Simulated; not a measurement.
## Run report: BeCr, single-point calculation

The run: single-point calculation of BeCr (2 atoms in the cell). Method and program: DFT, LDA, plane waves, PAW, no spin polarisation.

The structure was made by swapping elements on the sites of another compound; it need not be a known phase. Figures and captions count atoms from 1; the log counts them from 0 in places.

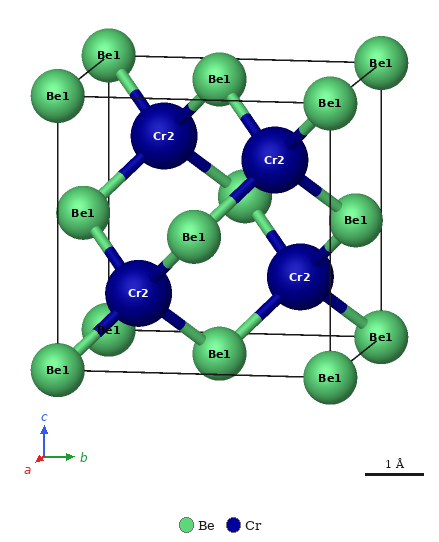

The structure as given in the input (ball-and-stick view of the cell 4 times as large as that of the calculation, set on its symmetry axes, seen slightly off an axis; atoms are numbered from 1 in the order of the input). An atom can appear more than once, as a periodic image.

Input file
```yaml
crystal:
  lattice:
    - [0.0, 2.4101850769, 2.4101850769]
    - [2.4101850769, 0.0, 2.4101850769]
    - [2.4101850769, 2.4101850769, 0.0]
  atoms:
    - { symbol: Be, position: [0.0, 0.0, 0.0] }
    - { symbol: Cr, position: [0.25, 0.25, 0.25] }
basis:
  ecutwfc: "500 eV"
  precision: f64
kpoints:
  mp_grid: { grid: [20, 20, 20] }
hamiltonian:
  xc: lda
scf:
  occupations: { method: gaussian, width: 0.1 }
  eigensolver: { kind: davidson }
output:
  forces: true
  eigenvalues: true
  stress: true
```

Launch command:
```bash
dft run input.yaml --threads 1 --pin off --max-ram 2560MiB --backend cpu --events-out ev --progress --plain --runs-dir out
```

Output
```
Engine: dft, aarch64-unknown-linux-gnu
Pseudopotentials: kind: paw
Pseudopotential: Be, paw, valence charge 2, recommended cutoff 420 eV (normal), Be.paw
Pseudopotential: Cr, paw, valence charge 14, recommended cutoff 420 eV (normal), Cr.paw
Functional definition: SPW92
  exchange = slater_x
  correlation = pw_c
Crystal: 2 atoms, lattice volume = 28.001 Å³
Basis set: ecut = 500 eV, 725 PW (Γ)
Bands: 12, of which v1, the nominal top of the filled ones, is band 8 counted from 1 (7 counted from 0)
Symmetry: 24 space group operations
Space group: F-43m (ITA 216), of the structure as read, at distance tolerance 3.0e-5 Å
k-points: 256 of 8000 (time reversal used)
Non-local potential: Be, projectors of the file, l = 0: 2, l = 1: 2, l = 2: 1
Non-local potential: Cr, projectors of the file, l = 0: 3, l = 1: 2, l = 2: 3, l = 3: 1
PAW form: soft (Blöchl's): semilocal exchange-correlation on the pseudo side does not see the compensation charge
PAW frozen core: Be, regenerated for the run's functional, and the local potential with it (the file was generated under x = pbe(κ = 0.804, μ = 0.2195149727645171), c = pbe(β = 0.06672455060314922))
PAW frozen core: Cr, regenerated for the run's functional, and the local potential with it (the file was generated under x = pbe(κ = 0.804, μ = 0.2195149727645171), c = pbe(β = 0.06672455060314922))
PAW one-centre angular grid: Be, 110 points (default); XC on 64 Gauss nodes
PAW one-centre angular grid: Cr, 590 points (default); XC on 64 Gauss nodes
Initial density: superposition of atomic densities (neutral atoms: chi_scale 0, normalization atom), corrected by the library's trained network
Initial wavefunctions: pseudopotential atomic-orbital guess
Functional: x = slater, c = lda
SCF iter   1: F=—  HF=-3406.933190 eV  |F-HF|=—  |Δ(HF+E_count)|=         —  Δρ=9.46e-3  dr2=1.03e-2  ethr=1.77e-3  ⟨swp⟩=8.4  Hψ=14549  notcnv=1
preconditioner: auto → none  [metal: Δε(μ)=0.002 eV  Ē_g=4.202 eV  σ=0.100 eV  W_gap=0.01  n_scr=8 (ndim 8)  ℏωp=19.8 eV  f_vac=0.000  D(μ)=2.47/eV (n_scr^D=26)  sad-step TF]
SCF iter   2: F=—  HF=-3406.931505 eV  |F-HF|=—  |Δ(HF+E_count)|=   1.68e-3  Δρ=5.02e-3  dr2=4.47e-3  ethr=6.46e-5  ⟨swp⟩=2.9  Hψ=5911  notcnv=0  defer=167
iter 3 solved again at ethr=2.41e-7 eV; its pass at ethr=2.80e-5 eV (dr2=3.86e-5 eV) is discarded
SCF iter   3: F=—  HF=-3406.930538 eV  |F-HF|=—  |Δ(HF+E_count)|=   9.67e-4  Δρ=5.67e-4  dr2=4.66e-5  ethr=2.41e-7  ⟨swp⟩=4.4  Hψ=13117  notcnv=0  defer=26
SCF iter   4: F=—  HF=-3406.930527 eV  |F-HF|=—  |Δ(HF+E_count)|=   1.14e-5  Δρ=2.93e-4  dr2=2.22e-5  ethr=2.41e-7  ⟨swp⟩=3.9  Hψ=7567  notcnv=0  defer=10
SCF iter   5: F=—  HF=-3406.930524 eV  |F-HF|=—  |Δ(HF+E_count)|=   3.34e-6  Δρ=9.51e-5  dr2=2.24e-6  ethr=1.38e-7  ⟨swp⟩=2.0  Hψ=5270  notcnv=0  defer=7
SCF iter   6: F=—  HF=-3406.930524 eV  |F-HF|=—  |Δ(HF+E_count)|=   1.69e-8  Δρ=1.96e-5  dr2=1.29e-7  ethr=1.40e-8  ⟨swp⟩=4.0  Hψ=6607  notcnv=0  defer=3
SCF iter   7: F=-3406.930524 eV  HF=-3406.930524 eV  |F-HF|=2.46e-8  |Δ(HF+E_count)|=   1.39e-8  Δρ=1.02e-5  dr2=3.39e-8  ethr=8.06e-10  ⟨swp⟩=2.3  Hψ=5416  notcnv=0  defer=2
SCF 1 converged in 7 iterations: F = -3406.930524 eV  dr2 = 3.39e-8
  Residual-converged pass: ⟨swp⟩=3.0  Hψ=6707  notcnv=0  max |occ|·‖R‖ = 6.6e-6 eV (tolerance 6.7e-6 eV)  dr2=3.09e-8  dr2_onsite=7.72e-9  max |Δocc| = 3.9e-8
  greatest PAW one-centre occupation: 1.000 electrons in one spin orbital (limit 2), on the Cr atom at site 1 (counted from 0), in its partial waves of l = 0
SCF converged after 7 iterations
Free energy (F): -3406.930524 eV
Harris-Foulkes:  -3406.930524 eV  (|F-HF|=2.46e-8)
Internal energy: -3406.918186 eV  (E = F + TS)
E sigma→0 (E₀):  -3406.924355 eV
Entropy (-TS):   -0.012337 eV (-6.169 meV/atom)
Fermi energy:    8.259968 eV
--- Per-component energies (eV) ---
  E_band       = -277.168019
  E_kinetic    = 361.800283
  E_local      = -1851.824617  (includes V_loc(G=0)·N_el)
  E_nonlocal   = 92.894407
  E_hartree    = 779.604483
  E_xc         = -154.786281
  E_vxc        = -194.057592  (∫ρ·V_xc dr)
  E_paw        = -1198.313351  (= ΣΔE_a)
  E_vpaw       = -245.199366  (= ΣTr[D̂ρ^β])
  E_aug_tail   = 0.000207  (compensation charges beyond the density's cutoff)
  E_ewald      = -1436.688728
  E_core_change = 0.395412  (= ΣΔE_core)
  E_smearing   = -0.012337  (= −TS)
  E_closure    = 0.000000  (closes the sum)
  Σ components = -3406.930524   (vs F -3406.930524, Δ=0.00e0)
--- Forces (eV/Å), atoms counted from 1 ---
  atom   1  Be     0.00000000     0.00000000     0.00000000
  atom   2  Cr    -0.00000000     0.00000000    -0.00000000
  max |Σ_I F_I| component: 2.13e-16 eV/Å
--- Stress (GPa, compression-positive) ---
       -6.321494       0.000000      -0.000000
        0.000000      -6.321494       0.000000
       -0.000000       0.000000      -6.321494
  P = ⅓ Tr σ = -6.3215 GPa (-63.215 kbar)
--- Band table (eV; the first three rows and the last of 256) ---
  k-point 0: bands = ["-62.3486", "-34.0501", "-34.0501", "-34.0501", "1.6948", "6.9679", "6.9679", "6.9679", "8.5459", "8.5459", "18.1028", "18.1028"]
  k-point 1: bands = ["-62.3485", "-34.0512", "-34.0503", "-34.0503", "1.7411", "6.9577", "6.9830", "6.9830", "8.5391", "8.5391", "17.7821", "18.0131"]
  k-point 2: bands = ["-62.3482", "-34.0545", "-34.0508", "-34.0508", "1.8795", "6.9277", "7.0255", "7.0255", "8.5221", "8.5221", "16.9741", "17.7774"]
  k-point 255: bands = ["-62.3435", "-34.0820", "-34.0802", "-34.0702", "6.0607", "6.2771", "7.5540", "7.7147", "8.8463", "9.7308", "10.1223", "11.5029"]
```

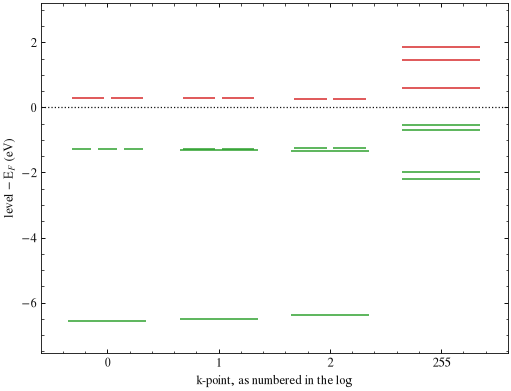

Kohn–Sham levels near the Fermi level (dotted) at the few k-points that the log prints; levels within 0.02 eV of each other stand side by side. The system is metallic on the full mesh.

Summary

```json
{"quantity": "outcome", "value": "converged"}
{"quantity": "space group (tolerance 0.01 Å)", "value": "F-43m (216)"}
{"quantity": "electrons treated", "value": "16"}
{"quantity": "free energy", "value": "−3406.9305 eV"}
{"quantity": "Fermi energy", "value": "8.260 eV"}
{"quantity": "gap on the k-point mesh", "value": "none (metallic)"}
{"quantity": "pressure", "value": "−6.32 GPa"}
{"quantity": "largest force (length of the vector)", "value": "under 0.001 eV/Å"}
{"quantity": "hardware", "value": "1 thread of Arm Neoverse V1, 24 GiB of memory available, shared host"}
{"quantity": "wall time", "value": "16 s"}
{"quantity": "peak memory", "value": "0.34 GiB"}
```

Settings chosen away from the usual ones: hamiltonian.xc set to lda (from pbe); basis.ecutwfc set to 500 eV (from 420); scf.eigensolver.kind set to davidson; basis.precision set to f64. The run has no spin polarisation, so a magnetic state may lie lower. The cell is under a tension of 6.3 GPa at this level, so it is not at its equilibrium volume.
